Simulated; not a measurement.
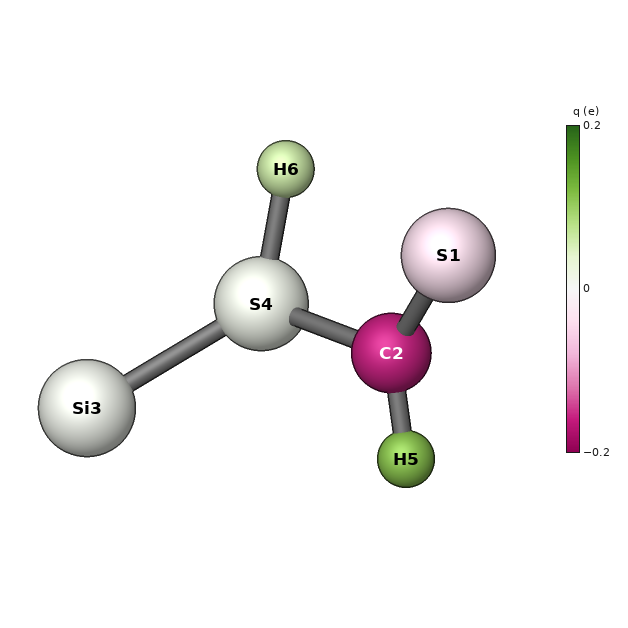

Atoms are coloured by their Mulliken charges. The geometry was computed by an optimisation with PBE-D4/def2-SVP. No frequency run is at hand to confirm it as a minimum. Properties computed with RKS PBE-D4/def2-SVP.

List the Mulliken charges.

```csv
atom,value (e)
S1,−0.04
C2,−0.16
Si3,0.01
S4,0.01
H5,0.11
H6,0.06
```

Mulliken values depend strongly on the basis set and can even reverse the polarity of a bond.

Cost: the run behind this (6 atoms in its input) took 37 s (wall time) on 2 threads of Arm Neoverse N1. The host was shared with other jobs. The program was a development build.
